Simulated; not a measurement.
**Run report: GdRh, molecular dynamics (part 1 of 6)**

- system: GdRh (disordered cell, 18 atoms in the cell)
- method: DFT PBE, scalar-relativistic, plane waves, PAW, spin-polarised

It belongs to a series of runs on one base structure; here: melt, thermostat set to 2040 K. Figures and captions count atoms from 1; the log counts them from 0 in places.

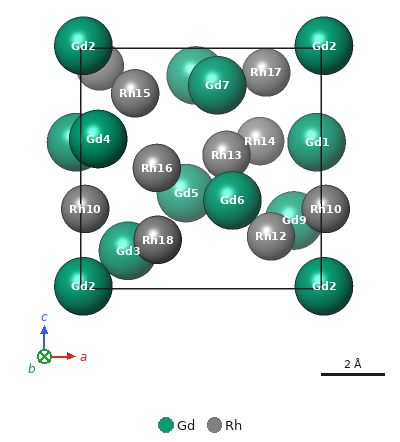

Fig. 1: The input geometry (spheres-only view of the cell of the calculation, along the b axis; atoms are numbered from 1 in the order of the input). An atom can appear more than once, as a periodic image.

Input file
```yaml
crystal:
  lattice:
    - [7.69928822, 0.0, 0.0]
    - [0.0, 7.69928822, 0.0]
    - [0.0, 0.0, 7.69928822]
  atoms:
    - { symbol: Gd, position: [0.9807297486, 0.5928819483, 0.6099520976], spin: 7.67 }
    - { symbol: Gd, position: [0.0112949402, 0.1881633677, 0.0107315115], spin: 7.67 }
    - { symbol: Gd, position: [0.1965279071, 0.5622965236, 0.1584946511], spin: 7.67 }
    - { symbol: Gd, position: [0.0726806146, 0.0951899681, 0.6231613706], spin: 7.67 }
    - { symbol: Gd, position: [0.437719813, 0.8793344016, 0.3982912332], spin: 7.67 }
    - { symbol: Gd, position: [0.6306757016, 0.2973819053, 0.3677841275], spin: 7.67 }
    - { symbol: Gd, position: [0.5679337979, 0.3932818091, 0.846551631], spin: 7.67 }
    - { symbol: Gd, position: [0.4785902144, -0.1045264156, 0.8873815091], spin: 7.67 }
    - { symbol: Gd, position: [0.8863101114, 0.8843670747, 0.2844883757], spin: 7.67 }
    - { symbol: Rh, position: [0.0188770697, 0.3078767715, 0.3323295514], spin: 0.18 }
    - { symbol: Rh, position: [0.0797782837, 0.8407779804, 0.9249636845], spin: 0.18 }
    - { symbol: Rh, position: [0.7914332891, 0.5683295488, 0.2181571792], spin: 0.18 }
    - { symbol: Rh, position: [0.6062805894, 0.6123336165, 0.5571641011], spin: 0.18 }
    - { symbol: Rh, position: [0.7459809058, 0.9462847463, 0.6145869417], spin: 0.18 }
    - { symbol: Rh, position: [0.2264005386, 0.4524849441, 0.8130222978], spin: 0.18 }
    - { symbol: Rh, position: [0.3166321263, 0.341250376, 0.5027716705], spin: 0.18 }
    - { symbol: Rh, position: [0.7714319597, 0.6974616155, 0.8996891404], spin: 0.18 }
    - { symbol: Rh, position: [0.3200523126, 0.1297956345, 0.2040783453], spin: 0.18 }
basis:
  ecutwfc: 420
kpoints:
  mp_grid: { grid: [1, 1, 1] }
hamiltonian:
  xc: pbe
scf:
  occupations: { method: gaussian, width: 0.1 }
  lower_state_search: "off"
  convergence: { dr2_threshold: 1.0e-06 }
output:
  forces: true
  stress: true
  eigenvalues: true
  populations: true
magnetization:
  spin_polarized: true
md:
  timestep: 3.0
  n_steps: 171
  ensemble: nvt_langevin
  friction: 0.04
  temperature: 2040
  initial_velocities: maxwell_boltzmann
  seed: 576183
```

Run on 8 threads of Intel Xeon @ 2.50GHz (Skylake/Cascade Lake), 32 GiB of memory available, shared host.

Command:
```bash
dft run input.yaml --threads 8 --pin off --max-ram 14336MiB --backend cpu --events-out ev --progress --plain --runs-dir out
```

What the program printed
```
Warning: md: disabling space-group detection — thermal motion breaks the input geometry's symmetry, so no spatial operation reduces the k-mesh or symmetrises the density; time reversal is kept, so that k and −k are solved as one point where they differ and the mesh holds both, and exact exchange and, on two spinor components, a DFT+U term hold to it where the run has them: on two components no moment then forms, and a state that bears one, which a typed moment (crystal.atoms[].spin; refused beside efield: under a hybrid functional) reaches, can lie lower, under hf by electronvolts; crystal.symmetry.detect: false (a key that needs symmetry detection or time reversal refuses this as the deck is read) with time_reversal: false beside it drops time reversal too
Warning: scf.convergence.dr2_threshold = 1e-6 eV is looser than this run's default, which is 1e-7 eV or tighter. The error in the forces grows as the threshold's square root, so leave the key out unless less accurate forces are enough
Warning: output.stress: scf.convergence.dr2_threshold = 1e-6 eV is looser than the 1.8e-9 eV advised for a printed stress (1e-10 eV for each atom of the cell: 18). What an SCF threshold leaves in a stress goes as its square root, and in the free energy as the threshold itself, and one threshold admits the most on a small cell: of the crystals measured, under no hybrid functional and no lock of the moments, on runs that ended without the residual-converged pass, on stresses that held no estimate of that error, the worst erred by over 100 MPa in a component at 1e-7 eV an atom and by under 5 at 1e-10. Set scf.convergence.dr2_threshold to 1.8e-9 eV or tighter. The threshold is an SCF's pass mark: one that does not reach it within its budget of iterations ends unconverged, or closes short of it on a stop that the run arms, and scf.convergence.dr2_threshold's page says what that costs each kind of run
Gd: projections on atomic orbitals take those of the free atom [Kr 4d10] 4f7 5s2 5p6 5d1 6s2, of charge +0.00 (hamiltonian.pseudopotentials.projection_atoms); the dataset's partial waves leave at most 2.5e-4 of an orbital's norm unspanned inside its sphere
Engine: dft, x86_64-unknown-linux-gnu
Pseudopotentials: kind: paw
Pseudopotential: Gd, paw, valence charge 18, recommended cutoff 420 eV (normal), Gd.paw
Pseudopotential: Rh, paw, valence charge 17, recommended cutoff 420 eV (normal), Rh.paw
Functional definition: PBE
  parameter kappa = 0.804
  parameter beta = 0.06672455060314922
  exchange = pbe_x(kappa = kappa, mu = beta*pi^2/3)
  correlation = pbe_c(beta = beta)
Crystal: 18 atoms, lattice volume = 456.406 Å³
Basis set: ecut = 420 eV, 8925 PW (Γ), exchange–correlation on 108×108×108 points (8 copies of the dense FFT grid, shifted against one another)
Bands: 232, of which v1, the nominal top of the filled ones, is band 158 counted from 1 (157 counted from 0)
Symmetry: 1 space group operations
k-points: 1
Non-local potential: Gd, projectors of the file, l = 0: 3, l = 1: 2, l = 2: 2, l = 3: 3
Non-local potential: Rh, projectors of the file, l = 0: 3, l = 1: 2, l = 2: 2, l = 3: 1
PAW form: soft (Blöchl's): semilocal exchange-correlation on the pseudo side does not see the compensation charge
PAW one-centre angular grid: Gd, 590 points (default); XC on 64 Gauss nodes
PAW one-centre angular grid: Rh, 590 points (default); XC on 64 Gauss nodes
Initial density: superposition of atomic densities (chi_scale 0.1, normalization cell, long waves kept (reshape's long-wave potential 0.08 eV rms))
Starting moments: Σ|m| = 70.65 μB on 18 of 18 sites
Initial wavefunctions: pseudopotential atomic-orbital guess
Functional: x = pbe(κ = 0.804, μ = 0.2195149727645171), c = pbe(β = 0.06672455060314922)
```

Time and hardware: the PBE dynamics run behind this (18 atoms in its input) needed 10 min on 8 threads of Intel Xeon Platinum 8259CL (Skylake/Cascade Lake). The machine was shared with other jobs. The program was a development build.
